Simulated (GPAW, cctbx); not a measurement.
# Where the spherical-atom model fails for Mn₃CGe

Mn₃CGe in the cubic space group Pm3̄m; a = 3.801 Å. X-ray intensities were simulated from a density by PBE in GPAW (a 550 eV cutoff and 6 × 6 × 6 k-points), with known thermal motion and noise (60,000 counts for the strongest reflection, and 0.5 % on top), and then refined in cctbx with spherical atoms, as is usual. The goodness of fit tells how far the misfit exceeds the noise, for three ranges of the data; d is the spacing of the reflecting planes.

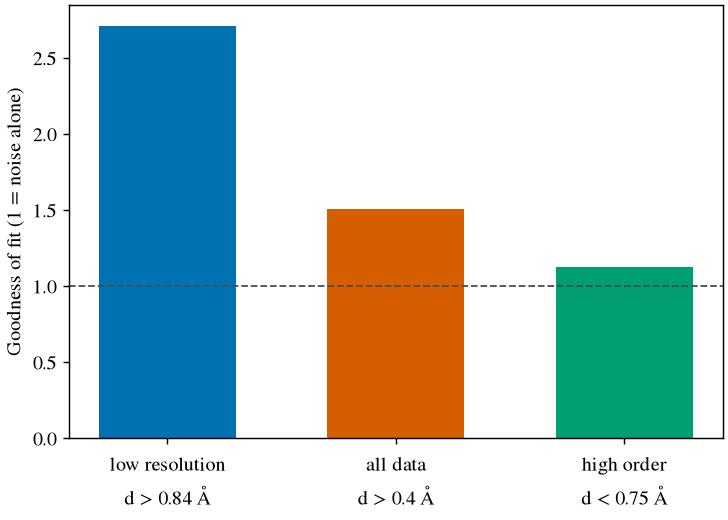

With the low-resolution data alone the goodness of fit is 2.7, with the high-order data 1.1. The shared and shifted outer electrons show at low angles; at high angles the cores do nearly all of the scattering, and they stay spherical. In all three fits the displacement parameters stay within 5 % or three standard uncertainties of the true ones.

| data | unique reflections | goodness of fit | R1 (%) |
| --- | --- | --- | --- |
| low resolution | 21 | 2.71 | 0.40 |
| all data | 127 | 1.51 | 0.44 |
| high order | 101 | 1.12 | 0.44 |

Whether Mn₃CGe takes this structure at room conditions isn't tested here.

Wall times of the underlying runs (Mn3GeC), on shared hosts:

| program | run | level | atoms | k-mesh | cutoff | hardware | runs | wall time |
| --- | --- | --- | --- | --- | --- | --- | --- | --- |
| GPAW | SCF and density | PBE, spin-polarised | 5 | 6×6×6 | 550 eV | 4 MPI ranks of Arm Neoverse V2 | 1 | 23 s |
| cctbx | simulated reflections | – | – | – | – | 1 thread of Arm Neoverse V2 | 1 | 0.22 s |
| cctbx | refinement | – | – | – | – | 1 thread of Arm Neoverse V2 | 3 | 0.32 to 0.35 s each |

Each time is that of one step. Some steps read the files of earlier runs, which need not all be listed here.
